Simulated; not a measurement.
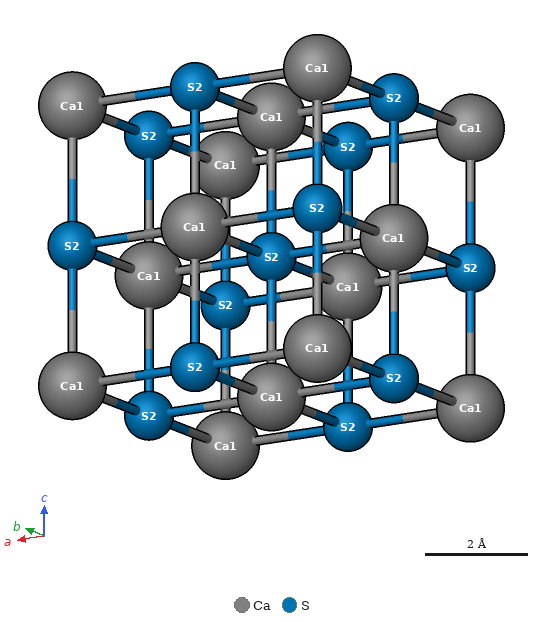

The structure (ball-and-stick view of the cell 4 times as large as that of the calculation, set on its symmetry axes, seen at an oblique angle; atoms are numbered from 1 in the order of the input).

## Two runs on CaS

System: CaS (2 atoms in the cell).
Method of run A: DFT PBE, scalar-relativistic, plane waves, PAW, no spin polarisation.

Text and figures count atoms from 1; the logs count them from 0 in places.

**Input file, run A**
```yaml
crystal:
  lattice:
    - [0.0, 2.84, 2.84]
    - [2.84, 0.0, 2.84]
    - [2.84, 2.84, 0.0]
  atoms:
    - { symbol: Ca, position: [0.0, 0.0, 0.0] }
    - { symbol: S, position: [0.5, 0.5, 0.5] }
basis:
  ecutwfc: 420
kpoints:
  mp_grid: { grid: [6, 6, 6] }
hamiltonian:
  xc: pbe
scf:
  occupations: { method: gaussian, width: 0.05 }
output:
  forces: true
  stress: true
  eigenvalues: true
```

Command:
```bash
dft run input.yaml --threads 1 --pin off --max-ram 1228MiB --backend cpu --events-out ev --progress --plain --runs-dir out
```

Hardware: 1 thread of an Arm (aarch64) CPU, shared host.

**Output, shortened to warnings, some set-up lines, iterations and results (run A)**
```
Basis set: ecut = 420 eV, 893 PW (Γ), exchange–correlation on 54×54×54 points (8 copies of the dense FFT grid, shifted against one another)
Symmetry: 48 space group operations
k-points: 16 of 216
Initial density: superposition of atomic densities (neutral atoms: chi_scale 0, normalization atom), corrected by the library's trained network
[...]
SCF iter   1: F=—  HF=-2723.259154 eV  |F-HF|=—  |Δ(HF+E_count)|=         —  Δρ=3.59e-4  dr2=3.61e-5  ethr=1.77e-3  ⟨swp⟩=6.9  Hψ=1326  notcnv=0
SCF iter   2: F=—  HF=-2723.259212 eV  |F-HF|=—  |Δ(HF+E_count)|=   5.81e-5  Δρ=3.10e-4  dr2=6.88e-5  ethr=2.26e-7  ⟨swp⟩=3.0  Hψ=494  notcnv=0
SCF iter   3: F=—  HF=-2723.259207 eV  |F-HF|=—  |Δ(HF+E_count)|=   5.20e-6  Δρ=1.04e-4  dr2=2.96e-6  ethr=2.26e-7  ⟨swp⟩=2.9  Hψ=312  notcnv=0
SCF iter   4: F=—  HF=-2723.259221 eV  |F-HF|=—  |Δ(HF+E_count)|=   1.42e-5  Δρ=3.81e-5  dr2=4.63e-7  ethr=1.85e-8  ⟨swp⟩=2.0  Hψ=308  notcnv=0
SCF iter   5: F=—  HF=-2723.259223 eV  |F-HF|=—  |Δ(HF+E_count)|=   1.60e-6  Δρ=1.57e-5  dr2=1.66e-7  ethr=2.89e-9  ⟨swp⟩=2.4  Hψ=278  notcnv=0
SCF iter   6: F=-2723.259223 eV  HF=-2723.259223 eV  |F-HF|=1.80e-8  |Δ(HF+E_count)|=   6.13e-9  Δρ=5.43e-6  dr2=2.24e-8  ethr=6.25e-10  ⟨swp⟩=4.1  Hψ=598  notcnv=0
SCF 1 converged in 6 iterations: F = -2723.259223 eV  dr2 = 2.24e-8
SCF converged after 6 iterations
Free energy (F): -2723.259223 eV
Harris-Foulkes:  -2723.259223 eV  (|F-HF|=1.80e-8)
Internal energy: -2723.259223 eV  (E = F + TS)
E sigma→0 (E₀):  -2723.259223 eV
Fermi energy:    7.223530 eV
--- Per-component energies (eV) ---
  E_band       = -133.227603
  E_kinetic    = 386.806262
  E_local      = -820.317540  (includes V_loc(G=0)·N_el)
  E_nonlocal   = 91.699003
  E_hartree    = 269.514886
  E_xc         = -236.136451
  E_vxc        = -260.976156  (∫ρ·V_xc dr)
  E_paw        = -1458.682343  (= ΣΔE_a)
  E_vpaw       = -69.470990  (= ΣTr[D̂ρ^β])
  E_aug_tail   = -0.000004  (compensation charges beyond the density's cutoff)
  E_ewald      = -956.143036
  E_smearing   = -0.000000  (= −TS)
  E_closure    = 0.000000  (closes the sum)
  Σ components = -2723.259223   (vs F -2723.259223, Δ=0.00e0)
--- Forces (eV/Å), atoms counted from 1 ---
  atom   1  Ca    -0.00000000     0.00000000    -0.00000000
  atom   2  S      0.00000000    -0.00000000    -0.00000000
  max |Σ_I F_I| component: 3.75e-30 eV/Å
--- Stress (GPa, compression-positive) ---
        0.994335       0.000000       0.000000
       -0.000000       0.994335      -0.000000
        0.000000      -0.000000       0.994335
  P = ⅓ Tr σ = 0.9943 GPa (9.943 kbar)
```

The input of run B differs as follows (lines with − go, lines with + come):
```diff
-    - [0.0, 2.84, 2.84]
-    - [2.84, 0.0, 2.84]
-    - [2.84, 2.84, 0.0]
+    - [0.0, 2.8478226323, 2.8478226323]
+    - [2.8478226323, 0.0, 2.8478226323]
+    - [2.8478226323, 2.8478226323, 0.0]
```

Predict how the results change.

With the same functional and potentials, run B lies 0.9 meV per atom lower. The pressure goes from 0.99 to 0.50 GPa. The volume per atom goes from 22.91 to 23.10 Å³. The cell is scaled evenly with the atoms at fixed fractional positions, so −ΔP/Δ ln V estimates the bulk modulus midway between the two volumes: about 60 GPa. The number of SCF iterations is the same.

**Output, shortened to warnings, some set-up lines, iterations and results (run B)**
```
Basis set: ecut = 420 eV, 893 PW (Γ), exchange–correlation on 54×54×54 points (8 copies of the dense FFT grid, shifted against one another)
Symmetry: 48 space group operations
k-points: 16 of 216
Initial density: superposition of atomic densities (neutral atoms: chi_scale 0, normalization atom), corrected by the library's trained network
[...]
SCF iter   1: F=—  HF=-2723.260928 eV  |F-HF|=—  |Δ(HF+E_count)|=         —  Δρ=3.63e-4  dr2=3.70e-5  ethr=1.77e-3  ⟨swp⟩=6.9  Hψ=1324  notcnv=0
SCF iter   2: F=—  HF=-2723.260975 eV  |F-HF|=—  |Δ(HF+E_count)|=   4.67e-5  Δρ=2.97e-4  dr2=6.51e-5  ethr=2.31e-7  ⟨swp⟩=2.9  Hψ=488  notcnv=0
SCF iter   3: F=—  HF=-2723.260972 eV  |F-HF|=—  |Δ(HF+E_count)|=   2.82e-6  Δρ=9.40e-5  dr2=1.79e-6  ethr=2.31e-7  ⟨swp⟩=2.7  Hψ=298  notcnv=0
SCF iter   4: F=—  HF=-2723.260985 eV  |F-HF|=—  |Δ(HF+E_count)|=   1.29e-5  Δρ=4.13e-5  dr2=5.64e-7  ethr=1.12e-8  ⟨swp⟩=2.0  Hψ=306  notcnv=0
SCF iter   5: F=—  HF=-2723.260987 eV  |F-HF|=—  |Δ(HF+E_count)|=   1.78e-6  Δρ=1.34e-5  dr2=1.15e-7  ethr=3.52e-9  ⟨swp⟩=2.1  Hψ=260  notcnv=0
SCF iter   6: F=-2723.260987 eV  HF=-2723.260987 eV  |F-HF|=9.12e-9  |Δ(HF+E_count)|=   2.23e-8  Δρ=4.10e-6  dr2=1.23e-8  ethr=6.25e-10  ⟨swp⟩=4.1  Hψ=598  notcnv=0
SCF 1 converged in 6 iterations: F = -2723.260987 eV  dr2 = 1.23e-8
SCF converged after 6 iterations
Free energy (F): -2723.260987 eV
Harris-Foulkes:  -2723.260987 eV  (|F-HF|=9.12e-9)
Internal energy: -2723.260987 eV  (E = F + TS)
E sigma→0 (E₀):  -2723.260987 eV
Fermi energy:    7.147161 eV
--- Per-component energies (eV) ---
  E_band       = -134.689917
  E_kinetic    = 386.552895
  E_local      = -823.906461  (includes V_loc(G=0)·N_el)
  E_nonlocal   = 91.671431
  E_hartree    = 270.650250
  E_xc         = -236.044292
  E_vxc        = -260.851395  (∫ρ·V_xc dr)
  E_paw        = -1458.668181  (= ΣΔE_a)
  E_vpaw       = -69.458119  (= ΣTr[D̂ρ^β])
  E_aug_tail   = -0.000004  (compensation charges beyond the density's cutoff)
  E_ewald      = -953.516624
  E_smearing   = -0.000000  (= −TS)
  E_closure    = 0.000000  (closes the sum)
  Σ components = -2723.260987   (vs F -2723.260987, Δ=0.00e0)
--- Forces (eV/Å), atoms counted from 1 ---
  atom   1  Ca    -0.00000000     0.00000000    -0.00000000
  atom   2  S      0.00000000     0.00000000     0.00000000
  max |Σ_I F_I| component: 5.59e-31 eV/Å
--- Stress (GPa, compression-positive) ---
        0.498787      -0.000000       0.000000
        0.000000       0.498787       0.000000
       -0.000000      -0.000000       0.498787
  P = ⅓ Tr σ = 0.4988 GPa (4.988 kbar)
```

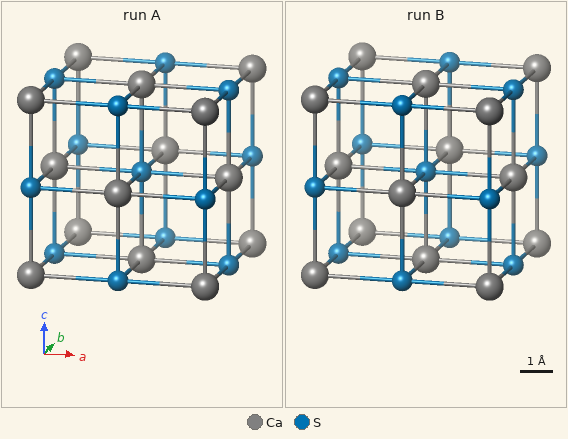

The two input geometries at one scale (ball-and-stick view of the cell 4 times as large as that of the calculation, set on its symmetry axes, seen slightly off an axis). The atoms keep their places relative to the cell (all moves are under 0.005 Å). Cell: a = b = c 5.680 → 5.696 Å (+0.3 %). Volume +0.8 %. Among the contacts that change: Ca–S 2.840 → 2.848 Å.

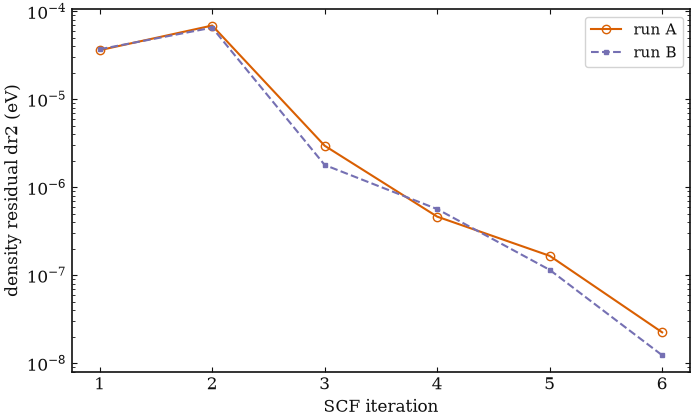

Convergence of the two runs: density residual dr2 against the SCF iteration. Run A takes 6 iterations in all, and run B takes 6.

**The two runs side by side**

```csv
quantity,run A,run B
outcome,converged,converged
free energy per atom (eV),−1361.6296,−1361.6305
gap on the mesh (eV),2.34,2.36
pressure (GPa),0.99,0.50
volume per atom (Å³),22.91,23.10
largest force (eV/Å),0.000,0.000
SCF iterations,6,6
irreducible k-points,16,16
plane waves at Γ,893,893
wall time (shared host),1.4 s,1.4 s
```
